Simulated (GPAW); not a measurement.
# TaSi2N4 monolayer in an electric field

Wanted: the out-of-plane polarisability of TaSi2N4 monolayer.

Program: GPAW 26.7.0. Level of theory: GPAW, PAW setups; layer in a repeated cell with vacuum, relaxation of atoms and in-plane cell, in the first sound run; inputs show where later runs differ. Results are calculated unless marked as measured.

## Step 1: Starting point

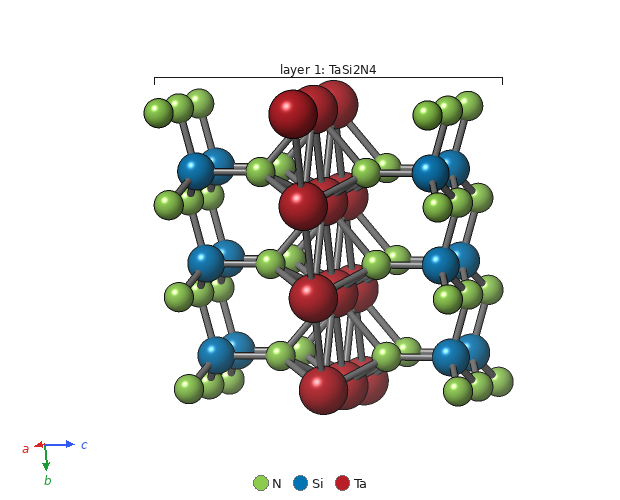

The cell as given, from the side, with the c axis across the page (nitrogen green, silicon blue, tantalum red). 2×3×1 cells are drawn. Bonds to atoms that aren't drawn are left out. Some periodic images of atoms are drawn too.

The cell holds 7 atoms: 4 N, 2 Si and 1 Ta. Cell: a = 2.920 Å, b = 2.920 Å, c = 23.328 Å, α = 90.0°, β = 90.0°, γ = 120.0°. Vacuum lies along c.

## Step 2: Relaxing the atoms

Forces are removed first; all later runs use this geometry.

Contents of run.py:

```python
import json
import numpy as np
from ase import Atoms
from ase.filters import FrechetCellFilter
from ase.optimize import BFGS
from gpaw import GPAW, PW

slab = Atoms(
    ['N', 'Si', 'N', 'Ta', 'N', 'Si', 'N'],
    positions=[
        [0.00000, 0.00000, 8.00000],
        [-0.00000, 1.68586, 8.46943],
        [-0.00000, 1.68586, 10.21943],
        [0.00000, 0.00000, 11.66382],
        [-0.00000, 1.68586, 13.10822],
        [-0.00000, 1.68586, 14.85822],
        [0.00000, 0.00000, 15.32765]],
    cell=[[2.92, 0.0, 0.0], [-1.46, 2.52879, 0.0], [0.0, 0.0, 23.3276]],
    pbc=[True, True, True],
    magmoms=[0.0, 0.0, 0.0, 1.0, 0.0, 0.0, 0.0])

slab.calc = GPAW(mode=PW(600), xc='PBE', kpts={'size': (12, 12, 1), 'gamma': True},
                 occupations={'name': 'fermi-dirac', 'width': 0.05}, nbands='200%',
                 convergence={'density': 1e-05}, maxiter=200,
                 symmetry={'tolerance': 1e-3}, txt='slab.txt')
result = {}
# The in-plane cell is free; stress needs a cell that repeats along all three vectors
path = []
opt = BFGS(FrechetCellFilter(slab, mask=[1, 1, 0, 0, 0, 1]), maxstep=0.2)
opt.attach(lambda: path.append((slab.get_potential_energy(), slab.positions.tolist(), slab.get_forces().tolist())))
result['relaxed'] = bool(opt.run(fmax=0.02, steps=45))
result['path'] = path
result['cell'] = slab.cell.tolist()
print('in-plane lattice', slab.cell.cellpar().round(4)[[0, 1, 5]])
energy = slab.get_potential_energy()
fermi = slab.calc.get_fermi_level()
v = slab.calc.get_electrostatic_potential().mean((0, 1)) - fermi
n = slab.calc.get_pseudo_density().mean((0, 1))
L = slab.cell[2, 2]
z = np.arange(len(v)) * L / len(v)
low, high = slab.positions[:, 2].min(), slab.positions[:, 2].max()
below, above = np.interp([low - 5.8, high + 5.8], z, v)
slopes = [np.interp(x, z, np.gradient(v, z)) for x in (low - 5.8, high + 5.8)]
eps = np.array([[slab.calc.get_eigenvalues(k, s) for k in range(len(slab.calc.get_ibz_k_points()))]
                for s in range(slab.calc.get_number_of_spins())]) - fermi
top, bottom = eps[eps < 0].max(), eps[eps > 0].min()
dipole = slab.get_dipole_moment()[2]
print(f'energy {energy:.4f} eV, Fermi level {fermi:.4f} eV, dipole {dipole:.5f} e A')
print(f'potential 5.8 A off the faces, from the Fermi level: lower {below:.4f} eV, upper {above:.4f} eV')
print(f'slope of the potential there: lower {slopes[0]:.5f}, upper {slopes[1]:.5f} eV/A')
print(f'nearest levels on the mesh: {top:.4f} and {bottom:.4f} eV')
print('magnetic moment', round(slab.get_magnetic_moment(), 3))
result.update(energy=energy, fermi=fermi, dipole=dipole, below=below, above=above, slopes=slopes, edges=[top, bottom],
              z=z.tolist(), v=v.tolist(), n=n.tolist(), positions=slab.positions.tolist(),
              forces=slab.get_forces(apply_constraint=False).tolist(), moments=slab.get_magnetic_moments().tolist())
json.dump(result, open('result.json', 'w'))
```

Started as:

```console
> OMP_NUM_THREADS=1 OPENBLAS_NUM_THREADS=1 python run.py
```

The log of the run:

```text
Step          Energy          fmax
BFGS:    0      -59.402908        3.469170
BFGS:    1      -59.712205        1.869015
BFGS:    2      -59.942732        0.731722
BFGS:    3      -59.968093        0.685632
BFGS:    4      -60.054102        0.780036
BFGS:    5      -60.089158        0.592761
BFGS:    6      -60.120009        0.159159
BFGS:    7      -60.123891        0.145961
BFGS:    8      -60.130182        0.113856
BFGS:    9      -60.139190        0.096236
BFGS:   10      -60.147264        0.061652
BFGS:   11      -60.148882        0.015274
in-plane lattice [  2.9396   2.9396 120.    ]
energy -60.1399 eV, Fermi level 0.8536 eV, dipole 0.00082 e A
potential 5.8 A off the faces, from the Fermi level: lower 5.4116 eV, upper 5.4075 eV
slope of the potential there: lower 0.00038, upper 0.00139 eV/A
nearest levels on the mesh: -0.0246 and 0.0169 eV
magnetic moment 0.675
```

Elapsed: 55 min, on 1 thread of Arm Neoverse V1, shared host; peak memory 0.83 GiB.

Numbers from this step:

* dipole along the normal: 8.21e-4 e·Å
* levels nearest the Fermi level on the mesh: -0.02463, 0.01690 eV from the Fermi level
* site moments: 0.003695, 0.006527, 0.004921, 0.4171, 0.004921, 0.006527, 0.003695 μB
* sum of the site moments: 0.4474 μB

The electrostatic potential energy of an electron (without an applied field's), less the Fermi level, planar mean oscillates, so the rows of the table below give means over windows of 1.04 Å about each position, cut where the curve ends. Its maxima inside the range that stand out by 2 % of the span (Å: eV): 9.8: 0.164, 10.8: -8.13, 12.5: -8.13, 13.6: 0.158. Its minima: 8.2: -22.8, 10.5: -12.5, 11.7: -27.5, 12.9: -12.5, 15.1: -22.8.

The electrostatic potential energy of an electron (without an applied field's), less the Fermi level, planar mean by z; means over each step:

| z (Å) | electrostatic potential energy of an electron (without an applied field's), less the Fermi level, planar mean (eV) |
| --- | --- |
| 0.52 | 5.41 |
| 1.56 | 5.41 |
| 2.60 | 5.41 |
| 3.64 | 5.41 |
| 4.68 | 5.41 |
| 5.72 | 5.39 |
| 6.76 | 4.71 |
| 7.80 | -9.57 |
| 8.84 | -15.0 |
| 9.88 | -3.54 |
| 10.92 | -12.9 |
| 11.96 | -19.9 |
| 13.00 | -7.50 |
| 14.04 | -6.36 |
| 15.08 | -18.5 |
| 16.12 | 2.33 |
| 17.16 | 5.30 |
| 18.20 | 5.40 |
| 19.24 | 5.40 |
| 20.28 | 5.41 |
| 21.32 | 5.41 |
| 22.36 | 5.41 |

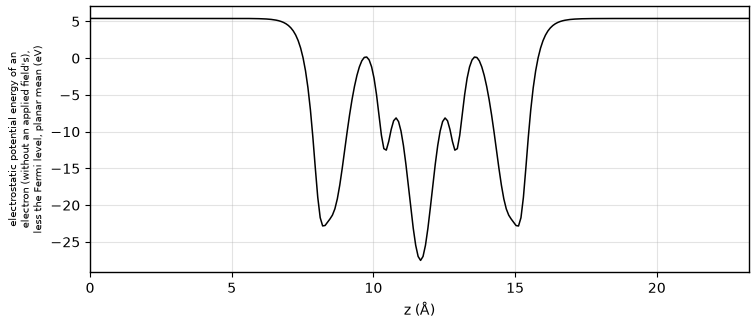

Electrostatic potential energy of an electron (without an applied field's), less the Fermi level, planar mean against z.

The pseudo valence density, planar mean oscillates, so the rows of the table below give means over windows of 2.5 Å about each position, cut where the curve ends. Its maxima inside the range that stand out by 2 % of the span (Å: e/Å³): 8.1: 0.855, 10.5: 0.773, 11.8: 1.51, 12.8: 0.773, 15.2: 0.855. Its minima: 9.3: 0.239, 10.9: 0.665, 12.4: 0.665, 14.0: 0.239.

Pseudo valence density, planar mean against z; means over each step:

| z (Å) | pseudo valence density, planar mean (e/Å³) |
| --- | --- |
| 2.5 | 0 |
| 5.0 | 6.3e-4 |
| 7.5 | 0.367 |
| 10.0 | 0.516 |
| 12.5 | 0.844 |
| 15.0 | 0.454 |
| 17.5 | 0.00941 |
| 20.0 | 3.4e-6 |

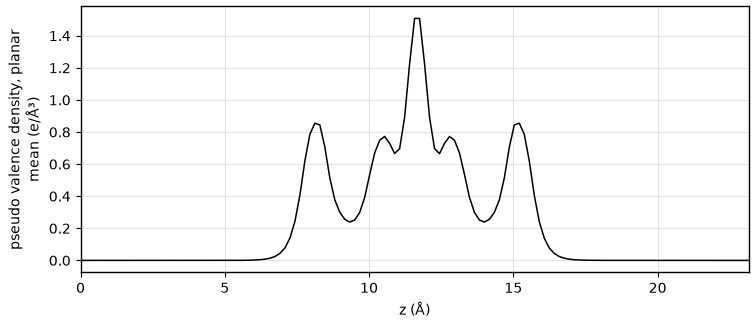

Pseudo valence density, planar mean, plotted against z.

Site moment by atom:

| atom | site moment (μB) |
| --- | --- |
| N1 | 0.004 |
| Si2 | 0.007 |
| N3 | 0.005 |
| Ta4 | 0.417 |
| N5 | 0.005 |
| Si6 | 0.007 |
| N7 | 0.004 |

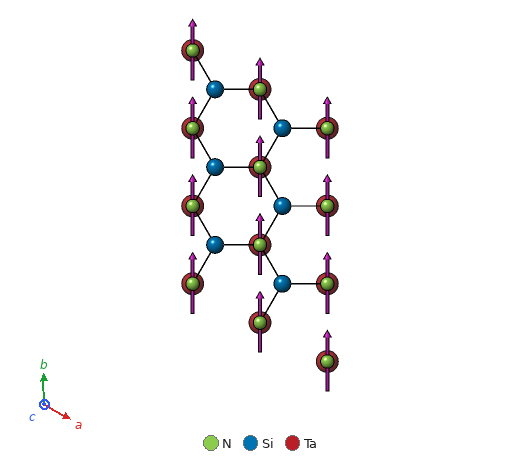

Site moment as arrows, the longest 0.417 μB. Up and down stand for the sign. Arrows give size and sign along the axis of quantisation, drawn up and down the page. Bonds to atoms that aren't drawn are left out. 2×3×1 cells are drawn. Some periodic images of atoms are drawn too.

The relaxation lowered the energy of the cell by 0.743 eV (energies extrapolated to zero smearing; the optimiser's log prints free energies). The largest force left on a free atom is 0.015 eV/Å.

## Step 3: Plane waves, PBE

With the geometry fixed, the planar mean of the potential gives the vacuum level on each side.

This step: GPAW, PAW setups; slab in vacuum (GPAW 26.7.0).

The cell differs from the one that the last finished run ended in (c 23.328 → 23.101 Å).

Contents of run.py:

```python
import json
import numpy as np
from ase import Atoms
from gpaw import GPAW, PW

slab = Atoms(
    ['N', 'Si', 'N', 'Ta', 'N', 'Si', 'N'],
    positions=[
        [-0.00000, 0.00000, 8.00000],
        [-0.00000, 1.69716, 8.51853],
        [-0.00000, 1.69716, 10.27976],
        [0.00000, -0.00000, 11.55038],
        [-0.00000, 1.69716, 12.82102],
        [-0.00000, 1.69716, 14.58225],
        [-0.00000, -0.00000, 15.10078]],
    cell=[[2.93957, 0.0, 0.0], [-1.46979, 2.54574, 0.0], [0.0, 0.0, 23.1008]],
    pbc=[True, True, False],
    magmoms=[0.0, 0.0, 0.0, 1.0, 0.0, 0.0, 0.0])

slab.calc = GPAW(mode=PW(500), xc='PBE', kpts={'size': (12, 12, 1), 'gamma': True},
                 occupations={'name': 'fermi-dirac', 'width': 0.05}, nbands='200%',
                 convergence={'density': 1e-05}, maxiter=200,
                 poissonsolver={'dipolelayer': 'xy'},
                 symmetry={'tolerance': 1e-3}, txt='slab.txt')
result = {}
energy = slab.get_potential_energy()
fermi = slab.calc.get_fermi_level()
v = slab.calc.get_electrostatic_potential().mean((0, 1)) - fermi
n = slab.calc.get_pseudo_density().mean((0, 1))
L = slab.cell[2, 2]
z = np.arange(len(v)) * L / len(v)
low, high = slab.positions[:, 2].min(), slab.positions[:, 2].max()
below, above = np.interp([low - 5.8, high + 5.8], z, v)
slopes = [np.interp(x, z, np.gradient(v, z)) for x in (low - 5.8, high + 5.8)]
eps = np.array([[slab.calc.get_eigenvalues(k, s) for k in range(len(slab.calc.get_ibz_k_points()))]
                for s in range(slab.calc.get_number_of_spins())]) - fermi
top, bottom = eps[eps < 0].max(), eps[eps > 0].min()
dipole = slab.get_dipole_moment()[2]
print(f'energy {energy:.4f} eV, Fermi level {fermi:.4f} eV, dipole {dipole:.5f} e A')
print(f'potential 5.8 A off the faces, from the Fermi level: lower {below:.4f} eV, upper {above:.4f} eV')
print(f'slope of the potential there: lower {slopes[0]:.5f}, upper {slopes[1]:.5f} eV/A')
print(f'nearest levels on the mesh: {top:.4f} and {bottom:.4f} eV')
print('magnetic moment', round(slab.get_magnetic_moment(), 3))
result.update(energy=energy, fermi=fermi, dipole=dipole, below=below, above=above, slopes=slopes, edges=[top, bottom],
              z=z.tolist(), v=v.tolist(), n=n.tolist(), positions=slab.positions.tolist(),
              forces=slab.get_forces(apply_constraint=False).tolist(), moments=slab.get_magnetic_moments().tolist())
json.dump(result, open('result.json', 'w'))
```

The log of the run:

```text
energy -58.3889 eV, Fermi level 0.9280 eV, dipole -0.00047 e A
potential 5.8 A off the faces, from the Fermi level: lower 5.3978 eV, upper 5.4082 eV
slope of the potential there: lower -0.00086, upper 0.00086 eV/A
nearest levels on the mesh: -0.0186 and 0.0120 eV
magnetic moment 0.655
```

Elapsed: 3 min, on 1 thread; peak memory 0.35 GiB.

This step gave:

```yaml
dipole_along_the_normal: -4.71e-4 e·Å
levels_nearest_the_fermi_level_on_the_mesh: -0.01859, 0.01201 eV from the Fermi level
upper_work_function: 5.408 eV
lower_work_function: 5.398 eV
site_moments: 0.003586, 0.006404, 0.004714, 0.4048, 0.004714, 0.006404, 0.003586 μB
sum_of_the_site_moments: 0.4343 μB
```

The electrostatic potential energy of an electron (without an applied field's), less the Fermi level, planar mean oscillates, so the rows of the table below give means over windows of 1.06 Å about each position, cut where the curve ends. Its maxima inside the range that stand out by 2 % of the span (Å: eV): 9.6: 0.175, 10.7: -8.14, 12.4: -8.14, 13.5: 0.181. Its minima: 8.1: -22.8, 10.3: -12.7, 11.6: -27.5, 12.8: -12.7, 15.0: -22.8.

The electrostatic potential energy of an electron (without an applied field's), less the Fermi level, planar mean by z; means over each step:

| z (Å) | electrostatic potential energy of an electron (without an applied field's), less the Fermi level, planar mean (eV) |
| --- | --- |
| 0.53 | 5.40 |
| 1.59 | 5.40 |
| 2.65 | 5.40 |
| 3.71 | 5.40 |
| 4.77 | 5.39 |
| 5.83 | 5.34 |
| 6.89 | 3.80 |
| 7.95 | -15.5 |
| 9.01 | -9.50 |
| 10.07 | -6.32 |
| 11.13 | -17.8 |
| 12.19 | -14.3 |
| 13.25 | -4.39 |
| 14.31 | -13.8 |
| 15.37 | -10.7 |
| 16.43 | 4.63 |
| 17.49 | 5.38 |
| 18.55 | 5.40 |
| 19.61 | 5.41 |
| 20.67 | 5.41 |
| 21.73 | 5.41 |
| 22.79 | 5.41 |

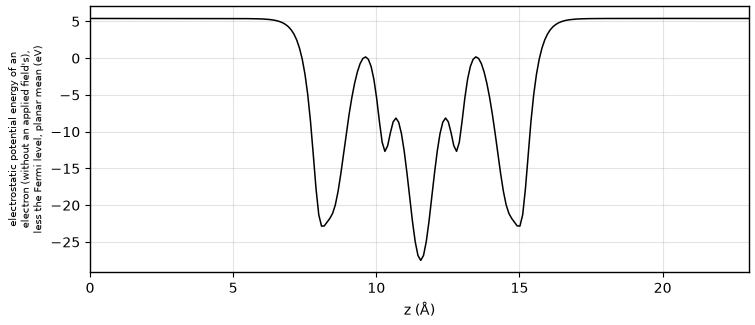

Electrostatic potential energy of an electron (without an applied field's), less the Fermi level, planar mean against z.

The pseudo valence density, planar mean oscillates, so the rows of the table below give means over windows of 1 Å about each position, cut where the curve ends. Its maxima inside the range that stand out by 2 % of the span (Å: e/Å³): 8.1: 0.860, 10.4: 0.770, 11.6: 1.55, 12.7: 0.770, 15.0: 0.860. Its minima: 9.2: 0.239, 10.8: 0.665, 12.3: 0.665, 13.9: 0.239.

Pseudo valence density, planar mean against z; means over each step:

| z (Å) | pseudo valence density, planar mean (e/Å³) |
| --- | --- |
| 4 | 1.0e-5 |
| 5 | 2.0e-4 |
| 6 | 0.00503 |
| 7 | 0.133 |
| 8 | 0.715 |
| 9 | 0.317 |
| 10 | 0.569 |
| 11 | 0.927 |
| 12 | 0.998 |
| 13 | 0.615 |
| 14 | 0.297 |
| 15 | 0.711 |
| 16 | 0.184 |
| 17 | 0.00711 |
| 18 | 2.7e-4 |
| 19 | 1.3e-5 |

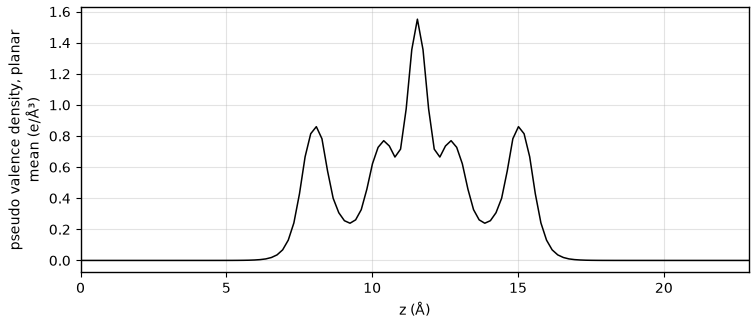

Pseudo valence density, planar mean against z.

Force by atom:

| atom | x (eV/Å) | y (eV/Å) | z (eV/Å) | size |
| --- | --- | --- | --- | --- |
| N1 | 0.000 | 0.000 | -0.123 | 0.123 |
| Si2 | 0.000 | 0.000 | 0.038 | 0.038 |
| N3 | 0.000 | 0.000 | 0.055 | 0.055 |
| Ta4 | 0.000 | 0.000 | 0.000 | 0.000 |
| N5 | 0.000 | 0.000 | -0.055 | 0.055 |
| Si6 | 0.000 | 0.000 | -0.038 | 0.038 |
| N7 | 0.000 | 0.000 | 0.123 | 0.123 |

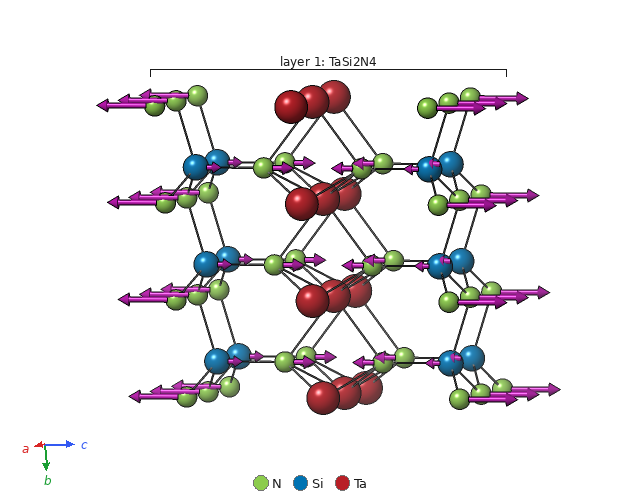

Force as arrows, the longest 0.123 eV/Å. Bonds to atoms that aren't drawn are left out. 2×3×1 cells are drawn. Some periodic images of atoms are drawn too.

The potential is flat to 8.6e-4 eV/Å where it is read, so the vacuum is wide enough.

## Step 4: In a field

A uniform field along the normal polarises the slab; the atoms stay fixed, so this is the electronic response alone.

Changes to run.py since step 3:

```diff
@@ -4,2 +4,3 @@
 from gpaw import GPAW, PW
+from gpaw.external import ConstantElectricField
 
@@ -23,2 +24,3 @@
                  poissonsolver={'dipolelayer': 'xy'},
+                 external=ConstantElectricField(-0.2, [0, 0, 1]),
                  symmetry={'tolerance': 1e-3}, txt='slab.txt')
```

The log of the run:

```text
energy -58.3955 eV, Fermi level 0.9272 eV, dipole -0.06628 e A
potential 5.8 A off the faces, from the Fermi level: lower 4.6032 eV, upper 6.2058 eV
slope of the potential there: lower -0.00086, upper 0.00086 eV/A
nearest levels on the mesh: -0.0184 and 0.0120 eV
magnetic moment 0.655
```

Run time: 11 min. Hardware: 1 thread; peak memory 0.79 GiB.

This step gave:

```yaml
dipole_along_the_normal: -0.06628 e·Å
levels_nearest_the_fermi_level_on_the_mesh: -0.01842, 0.01196 eV from the Fermi level
site_moments: 0.003789, 0.006391, 0.004978, 0.4047, 0.004455, 0.006409, 0.003404 μB
sum_of_the_site_moments: 0.4341 μB
potential_below_the_slab_the_applied_field_s_own_ramp_left_out: 4.603 eV from the Fermi level
potential_above_the_slab_the_applied_field_s_own_ramp_left_out: 6.206 eV from the Fermi level
```

The electrostatic potential energy of an electron (without an applied field's), less the Fermi level, planar mean oscillates, so the rows of the table below give means over windows of 1.06 Å about each position, cut where the curve ends. Its maxima inside the range that stand out by 2 % of the span (Å: eV): 9.6: -0.177, 10.7: -8.30, 12.4: -7.98, 13.5: 0.533. Its minima: 8.1: -23.4, 10.3: -12.9, 11.6: -27.5, 12.8: -12.4, 15.0: -22.2.

The electrostatic potential energy of an electron (without an applied field's), less the Fermi level, planar mean by z; means over each step:

| z (Å) | electrostatic potential energy of an electron (without an applied field's), less the Fermi level, planar mean (eV) |
| --- | --- |
| 0.53 | 4.75 |
| 1.59 | 4.60 |
| 2.65 | 4.60 |
| 3.71 | 4.60 |
| 4.77 | 4.60 |
| 5.83 | 4.55 |
| 6.89 | 3.04 |
| 7.95 | -16.1 |
| 9.01 | -9.95 |
| 10.07 | -6.59 |
| 11.13 | -17.9 |
| 12.19 | -14.2 |
| 13.25 | -4.07 |
| 14.31 | -13.3 |
| 15.37 | -10.0 |
| 16.43 | 5.40 |
| 17.49 | 6.17 |
| 18.55 | 6.20 |
| 19.61 | 6.20 |
| 20.67 | 6.21 |
| 21.73 | 6.21 |
| 22.79 | 6.09 |

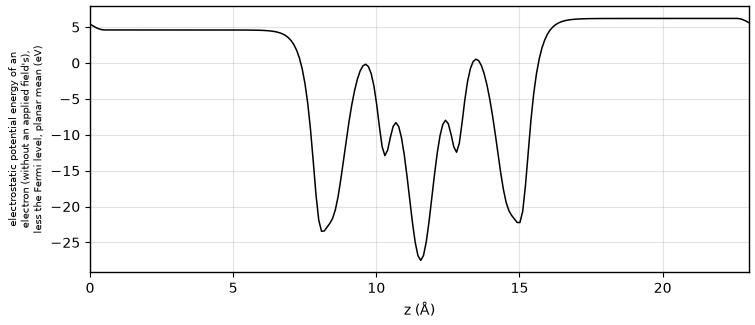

Electrostatic potential energy of an electron (without an applied field's), less the Fermi level, planar mean against z.

Force by atom:

| atom | x (eV/Å) | y (eV/Å) | z (eV/Å) | size |
| --- | --- | --- | --- | --- |
| N1 | 0.000 | 0.000 | -0.052 | 0.052 |
| Si2 | 0.000 | 0.000 | -0.087 | 0.087 |
| N3 | -0.001 | 0.000 | 0.140 | 0.140 |
| Ta4 | 0.000 | 0.000 | -0.067 | 0.067 |
| N5 | -0.001 | 0.000 | 0.032 | 0.032 |
| Si6 | 0.000 | 0.000 | -0.163 | 0.163 |
| N7 | 0.000 | 0.000 | 0.195 | 0.195 |

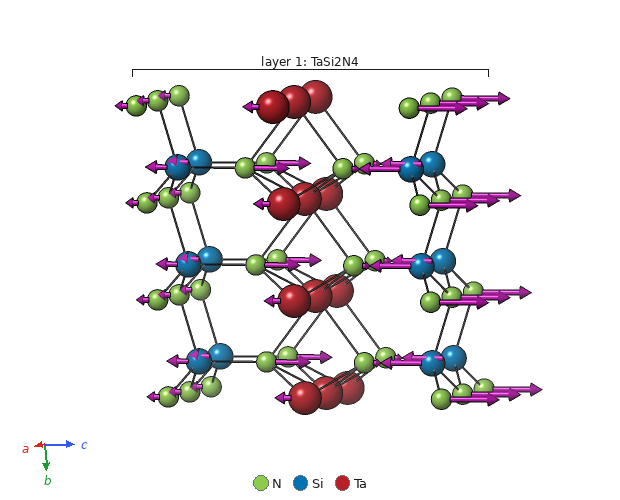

Force as arrows, the longest 0.195 eV/Å. Bonds to atoms that aren't drawn are left out. 2×3×1 cells are drawn. Some periodic images of atoms are drawn too.

The dipole is now -0.0663 e Å, against -4.7e-4 in the run without a field.

(Continued in part 2 of 2.)

[Logs are printed without paths, hosts, clocks, repeated set-up lines and the standing remarks that a program may print on its own settings, such as how far it seeks lower states.]

[Hosts, paths, dates, database ids (printed as entryN), source tags and the programs' standing remarks are cut or masked in the printed files.]
